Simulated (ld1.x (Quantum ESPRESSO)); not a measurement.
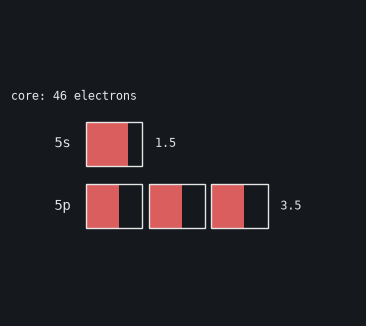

Fig. 1: The valence shells of the reference configuration: a box for each of the 2l + 1 orbitals, shaded by the share of the shell that is filled, with the electron count at the right.

**Sb: pseudopotential generation (part 1 of 2)**

System: antimony (Sb, Z = 51), core [Kr] 4d10, reference valence 5s1.5 5p3.5, valence charge 5.
Method: TM potential, PBEsol, scalar-relativistic, made with ld1.x (Quantum ESPRESSO) 7.5.

The input:
```
 &input
   title='Sb', zed=51., rel=1, dft='PBESOL', iswitch=3,
   config='[Kr] 4d10 5s1.5 5p3.5 5d-2',
   nld=3, rlderiv=2.55, eminld=-3.0, emaxld=5.0, deld=0.02
 /
 &inputp
   pseudotype=2, tm=.true., lloc=0,
   nlcc=.true.,
   file_pseudopw='Sb.UPF', file_wfcaegen='ae.wfc', file_wfcncgen='nc.wfc', file_beta='beta', file_chi='chi'
 /
3
5P  2  1   3.50   0.00  2.15  2.15  0.0
5D  3  2  -2.00  -0.05  2.35  2.35  0.0
5S  1  0   1.50   0.00  1.40  1.40  0.0
 &test
   configts(1)='5s1.5 5p3.5'
 /
```

Input of the test run:
```
 &input
   title='Sb', zed=51., rel=1, dft='PBESOL', iswitch=2,
   config='[Kr] 4d10 5s1.5 5p3.5 5d-2'
 /
 &test
   file_pseudo='Sb.UPF', nconf=8,
   configts(1)='5s1.5 5p3.5',
   configts(2)='5s2 5p3',
   configts(3)='5s2 5p2',
   configts(4)='5s2 5p1',
   configts(5)='5s2 5p0',
   configts(6)='5s1 5p3',
   configts(7)='5s1 5p0',
   configts(8)='5s1 5p4'
 /
```

Command:
```bash
ld1.x < Sb.in > Sb.out
```

Output:
```
     Program LD1 v.7.5
     --------------------------- All-electron run ----------------------------

     Sb
     scalar relativistic calculation

     atomic number is 51.00
     dft =PBESOL   lsd =0 sic =0 latt =0  beta=0.20 tr2=1.0E-14
     Exchange-correlation= PBESOL
                           (   1   4  10   8   0   0   0)
     mesh =1243 r(mesh) =  98.80758 a.u. xmin = -7.00 dx = 0.01250
     1 Ry =  13.60569312 eV, c = 137.03599908

     n l     nl                  e(Ry)          e(Ha)          e(eV)
     1 0     1S 1( 2.00)     -2226.3404     -1113.1702    -30290.9044
     2 0     2S 1( 2.00)      -338.8480      -169.4240     -4610.2615
     2 1     2P 1( 6.00)      -304.2545      -152.1272     -4139.5931
     3 0     3S 1( 2.00)       -66.4578       -33.2289      -904.2039
     3 1     3P 1( 6.00)       -55.1831       -27.5915      -750.8040
     4 0     4S 1( 2.00)       -10.9779        -5.4890      -149.3624
     4 1     4P 1( 6.00)        -7.5239        -3.7620      -102.3685
     3 2     3D 1(10.00)       -37.9670       -18.9835      -516.5678
     4 2     4D 1(10.00)        -2.5107        -1.2553       -34.1593
     5 0     5S 1( 1.50)        -0.9763        -0.4881       -13.2832
     5 1     5P 1( 3.50)        -0.3778        -0.1889        -5.1400

     final scf error:  7.7E-15 reached in  25 iterations

     Etot =  -12956.962400 Ry,   -6478.481200 Ha, -176288.454225 eV

     Ekin =   13550.760973 Ry,    6775.380487 Ha,  184367.495383 eV
     Encl =  -31340.947287 Ry,  -15670.473643 Ha, -426415.310967 eV
     Eh   =    5167.674145 Ry,    2583.837072 Ha,   70309.788576 eV
     Exc  =    -334.450232 Ry,    -167.225116 Ha,   -4550.427218 eV

     normalization and overlap integrals

     s(1S/1S) =  1.000000  <r> =   0.0284  <r2> =    0.0011  r(max) =   0.0184
     s(2S/2S) =  1.000000  <r> =   0.1227  <r2> =    0.0177  r(max) =   0.1034
     s(2P/2P) =  1.000000  <r> =   0.1071  <r2> =    0.0140  r(max) =   0.0826
     s(3S/3S) =  1.000000  <r> =   0.3308  <r2> =    0.1251  r(max) =   0.2991
     s(3P/3P) =  1.000000  <r> =   0.3289  <r2> =    0.1255  r(max) =   0.2918
     s(4S/4S) =  1.000000  <r> =   0.7908  <r2> =    0.7073  r(max) =   0.7266
     s(4P/4P) =  1.000000  <r> =   0.8523  <r2> =    0.8294  r(max) =   0.7639
     s(3D/3D) =  1.000000  <r> =   0.3055  <r2> =    0.1107  r(max) =   0.2449
     s(4D/4D) =  1.000000  <r> =   1.0296  <r2> =    1.2530  r(max) =   0.8442
     s(5S/5S) =  1.000000  <r> =   2.2108  <r2> =    5.5639  r(max) =   1.8789
     s(5P/5P) =  1.000000  <r> =   2.8695  <r2> =    9.5665  r(max) =   2.3237

     ------------------------ End of All-electron run ------------------------

     --------------------- Generating NC pseudopotential ---------------------

      Generating local pot.: lloc=0, matching radius rcloc =   1.4000

      Computing core charge for nlcc:

       r > 1.64 : true rho core
       r < 1.64 : rho core = a sin(br)/r    a=   4.48  b=   1.65

      Integrated core pseudo-charge :   5.69

      Wfc   5P  rcut= 2.156  Using Troullier-Martins method

      Wfc   5D  rcut= 2.324  Using Troullier-Martins method

     ------------------- End of pseudopotential generation -------------------

     --------------------------- All-electron run ----------------------------

     Sb
     scalar relativistic calculation

     atomic number is 51.00
     dft =PBESOL   lsd =0 sic =0 latt =0  beta=0.20 tr2=1.0E-14
     Exchange-correlation= PBESOL
                           (   1   4  10   8   0   0   0)
     mesh =1243 r(mesh) =  98.80758 a.u. xmin = -7.00 dx = 0.01250
     1 Ry =  13.60569312 eV, c = 137.03599908

     n l     nl                  e(Ry)          e(Ha)          e(eV)
     1 0     1S 1( 2.00)     -2226.3404     -1113.1702    -30290.9044
     2 0     2S 1( 2.00)      -338.8480      -169.4240     -4610.2615
     2 1     2P 1( 6.00)      -304.2545      -152.1272     -4139.5931
     3 0     3S 1( 2.00)       -66.4578       -33.2289      -904.2039
     3 1     3P 1( 6.00)       -55.1831       -27.5915      -750.8040
     4 0     4S 1( 2.00)       -10.9779        -5.4890      -149.3624
     4 1     4P 1( 6.00)        -7.5239        -3.7620      -102.3685
     3 2     3D 1(10.00)       -37.9670       -18.9835      -516.5678
     4 2     4D 1(10.00)        -2.5107        -1.2553       -34.1593
     5 0     5S 1( 1.50)        -0.9763        -0.4881       -13.2832
     5 1     5P 1( 3.50)        -0.3778        -0.1889        -5.1400

     final scf error:  7.7E-15 reached in  25 iterations

     Etot =  -12956.962400 Ry,   -6478.481200 Ha, -176288.454225 eV

     Ekin =   13550.760973 Ry,    6775.380487 Ha,  184367.495383 eV
     Encl =  -31340.947287 Ry,  -15670.473643 Ha, -426415.310967 eV
     Eh   =    5167.674145 Ry,    2583.837072 Ha,   70309.788576 eV
     Exc  =    -334.450232 Ry,    -167.225116 Ha,   -4550.427218 eV

     normalization and overlap integrals

     s(1S/1S) =  1.000000  <r> =   0.0284  <r2> =    0.0011  r(max) =   0.0184
     s(2S/2S) =  1.000000  <r> =   0.1227  <r2> =    0.0177  r(max) =   0.1034
     s(2P/2P) =  1.000000  <r> =   0.1071  <r2> =    0.0140  r(max) =   0.0826
     s(3S/3S) =  1.000000  <r> =   0.3308  <r2> =    0.1251  r(max) =   0.2991
     s(3P/3P) =  1.000000  <r> =   0.3289  <r2> =    0.1255  r(max) =   0.2918
     s(4S/4S) =  1.000000  <r> =   0.7908  <r2> =    0.7073  r(max) =   0.7266
     s(4P/4P) =  1.000000  <r> =   0.8523  <r2> =    0.8294  r(max) =   0.7639
     s(3D/3D) =  1.000000  <r> =   0.3055  <r2> =    0.1107  r(max) =   0.2449
     s(4D/4D) =  1.000000  <r> =   1.0296  <r2> =    1.2530  r(max) =   0.8442
     s(5S/5S) =  1.000000  <r> =   2.2108  <r2> =    5.5639  r(max) =   1.8789
     s(5P/5P) =  1.000000  <r> =   2.8695  <r2> =    9.5665  r(max) =   2.3237

     ------------------------ End of All-electron run ------------------------

     Computing logarithmic derivative in   2.55217
     Computing logarithmic derivative in   2.55217
     Computing the partial wave expansion
       no projector for channel:   0
     R is outside the sphere for l=    1 j= 0.00
     R is outside the sphere for l=    2 j= 0.00

     ---------------------- Testing the pseudopotential ----------------------

     Sb
     scalar relativistic calculation

     atomic number is 51.00   valence charge is  5.00
     dft =PBESOL   lsd =0 sic =0 latt =0  beta=0.20 tr2=1.0E-14
     mesh =1243 r(mesh) =  98.80758 xmin = -7.00 dx = 0.01250

     n l     nl             e AE (Ry)        e PS (Ry)    De AE-PS (Ry)
     1 0     5S   1( 1.50)       -0.97630       -0.97628       -0.00001
     2 1     5P   1( 3.50)       -0.37778       -0.37778        0.00000

     eps = 8.2E-15  iter = 29

     Etot =  -12956.962400 Ry,   -6478.481200 Ha, -176288.454225 eV
     Etotps =   -16.542773 Ry,      -8.271386 Ha,    -225.075887 eV

     Ekin =       3.685356 Ry,       1.842678 Ha,      50.141821 eV
     Encl =     -19.769552 Ry,      -9.884776 Ha,    -268.978456 eV
     Ehrt =       8.461294 Ry,       4.230647 Ha,     115.121773 eV
     Ecxc =      -9.012154 Ry,      -4.506077 Ha,    -122.616602 eV
     (Ecc =      -5.840090 Ry,      -2.920045 Ha,     -79.458468 eV)
     Epseu=       0.092283 Ry,       0.046142 Ha,       1.255577 eV

     ---------------------- End of pseudopotential test ----------------------
```

Output of the test run (extracts):
```
     ---------------------- Testing the pseudopotential ----------------------

     Sb
     scalar relativistic calculation

     atomic number is 51.00   valence charge is  5.00
     dft =PBESOL   lsd =0 sic =0 latt =0  beta=0.20 tr2=1.0E-14
     mesh =1243 r(mesh) =  98.80758 xmin = -7.00 dx = 0.01250

     n l     nl             e AE (Ry)        e PS (Ry)    De AE-PS (Ry)
     1 0     5S   1( 1.50)       -0.97630       -0.97628       -0.00001
     2 1     5P   1( 3.50)       -0.37778       -0.37778        0.00000

     eps = 9.4E-15  iter = 28

     Etot =  -12956.962400 Ry,   -6478.481200 Ha, -176288.454225 eV
     Etotps =   -16.542773 Ry,      -8.271386 Ha,    -225.075892 eV

     Ekin =       3.685356 Ry,       1.842678 Ha,      50.141817 eV
     Encl =     -19.769552 Ry,      -9.884776 Ha,    -268.978457 eV
     Ehrt =       8.461294 Ry,       4.230647 Ha,     115.121773 eV
     Ecxc =      -9.012154 Ry,      -4.506077 Ha,    -122.616602 eV
     (Ecc =      -5.840090 Ry,      -2.920045 Ha,     -79.458468 eV)
     Epseu=       0.092283 Ry,       0.046142 Ha,       1.255577 eV

     ---------------------- End of pseudopotential test ----------------------

     ---------------------- Testing the pseudopotential ----------------------

     Sb
     scalar relativistic calculation

     atomic number is 51.00   valence charge is  5.00
     dft =PBESOL   lsd =0 sic =0 latt =0  beta=0.20 tr2=1.0E-14
     mesh =1243 r(mesh) =  98.80758 xmin = -7.00 dx = 0.01250

     n l     nl             e AE (Ry)        e PS (Ry)    De AE-PS (Ry)
     1 0     5S   1( 2.00)       -0.94636       -0.94503       -0.00134
     2 1     5P   1( 3.00)       -0.35604       -0.35601       -0.00002

     eps = 7.1E-15  iter = 35

     Etot =  -12957.259597 Ry,   -6478.629799 Ha, -176292.497798 eV
     Etotps =   -16.839652 Ry,      -8.419826 Ha,    -229.115135 eV
     dEtot_ae =      -0.297197 Ry
     dEtot_ps =      -0.296879 Ry,   Delta E=      -0.000318 Ry

     Ekin =       3.643609 Ry,       1.821804 Ha,      49.573823 eV
     Encl =     -20.066168 Ry,     -10.033084 Ha,    -273.014120 eV
     Ehrt =       8.586196 Ry,       4.293098 Ha,     116.821149 eV
     Ecxc =      -9.080520 Ry,      -4.540260 Ha,    -123.546769 eV
     (Ecc =      -5.840090 Ry,      -2.920045 Ha,     -79.458468 eV)
     Epseu=       0.077231 Ry,       0.038616 Ha,       1.050782 eV

     ---------------------- End of pseudopotential test ----------------------

     ---------------------- Testing the pseudopotential ----------------------

     Sb
     scalar relativistic calculation

     atomic number is 51.00   valence charge is  5.00
     dft =PBESOL   lsd =0 sic =0 latt =0  beta=0.20 tr2=1.0E-14
     mesh =1243 r(mesh) =  98.80758 xmin = -7.00 dx = 0.01250

     n l     nl             e AE (Ry)        e PS (Ry)    De AE-PS (Ry)
     1 0     5S   1( 2.00)       -1.52208       -1.52132       -0.00076
     2 1     5P   1( 2.00)       -0.88420       -0.88463        0.00043

     eps = 8.1E-15  iter = 42

     Etot =  -12956.646314 Ry,   -6478.323157 Ha, -176284.153655 eV
     Etotps =   -16.226105 Ry,      -8.113053 Ha,    -220.767408 eV
     dEtot_ae =       0.316086 Ry
     dEtot_ps =       0.316668 Ry,   Delta E=      -0.000582 Ry

     Ekin =       3.328262 Ry,       1.664131 Ha,      45.283308 eV
     Encl =     -16.989501 Ry,      -8.494750 Ha,    -231.153936 eV
     Ehrt =       5.983508 Ry,       2.991754 Ha,      81.409778 eV
     Ecxc =      -8.609542 Ry,      -4.304771 Ha,    -117.138781 eV
     (Ecc =      -5.840090 Ry,      -2.920045 Ha,     -79.458468 eV)
     Epseu=       0.061167 Ry,       0.030584 Ha,       0.832223 eV

     ---------------------- End of pseudopotential test ----------------------

     ---------------------- Testing the pseudopotential ----------------------

     Sb
     scalar relativistic calculation

     atomic number is 51.00   valence charge is  5.00
     dft =PBESOL   lsd =0 sic =0 latt =0  beta=0.20 tr2=1.0E-14
     mesh =1243 r(mesh) =  98.80758 xmin = -7.00 dx = 0.01250

     n l     nl             e AE (Ry)        e PS (Ry)    De AE-PS (Ry)
     1 0     5S   1( 2.00)       -2.16863       -2.17054        0.00191
     2 1     5P   1( 1.00)       -1.47929       -1.48175        0.00246

     eps = 3.3E-15  iter = 86

     Etot =  -12955.469481 Ry,   -6477.734741 Ha, -176268.142026 eV
     Etotps =   -15.047716 Ry,      -7.523858 Ha,    -204.734603 eV
     dEtot_ae =       1.492919 Ry
     dEtot_ps =       1.495057 Ry,   Delta E=      -0.002138 Ry

     Ekin =       2.806491 Ry,       1.403246 Ha,      38.184262 eV
     Encl =     -13.478437 Ry,      -6.739218 Ha,    -183.383473 eV
     Ehrt =       3.651842 Ry,       1.825921 Ha,      49.685840 eV
     Ecxc =      -8.062773 Ry,      -4.031386 Ha,    -109.699609 eV
     (Ecc =      -5.840090 Ry,      -2.920045 Ha,     -79.458468 eV)
     Epseu=       0.035160 Ry,       0.017580 Ha,       0.478377 eV

     ---------------------- End of pseudopotential test ----------------------

     ---------------------- Testing the pseudopotential ----------------------

     Sb
     scalar relativistic calculation

     atomic number is 51.00   valence charge is  5.00
     dft =PBESOL   lsd =0 sic =0 latt =0  beta=0.20 tr2=1.0E-14
     mesh =1243 r(mesh) =  98.80758 xmin = -7.00 dx = 0.01250

     n l     nl             e AE (Ry)        e PS (Ry)    De AE-PS (Ry)
     1 0     5S   1( 2.00)       -2.86490       -2.87298        0.00808  !
     2 1     5P   1( 0.00)       -2.12153       -2.12881        0.00729  !

     eps = 1.0E-14  iter = 52

     Etot =  -12953.672829 Ry,   -6476.836415 Ha, -176243.697331 eV
     Etotps =   -13.246010 Ry,      -6.623005 Ha,    -180.221141 eV
     dEtot_ae =       3.289571 Ry
     dEtot_ps =       3.296763 Ry,   Delta E=      -0.007192 Ry

     Ekin =       2.088164 Ry,       1.044082 Ha,      28.410914 eV
     Encl =      -9.656496 Ry,      -4.828248 Ha,    -131.383328 eV
     Ehrt =       1.795875 Ry,       0.897938 Ha,      24.434127 eV
     Ecxc =      -7.473552 Ry,      -3.736776 Ha,    -101.682854 eV
     (Ecc =      -5.840090 Ry,      -2.920045 Ha,     -79.458468 eV)

     ---------------------- End of pseudopotential test ----------------------
```

(Continued in part 2.) Outcome of the run: generated, with a ghost state.

Run time: the calculation behind this took 1.9 s (wall time) on one thread (processor not recorded).
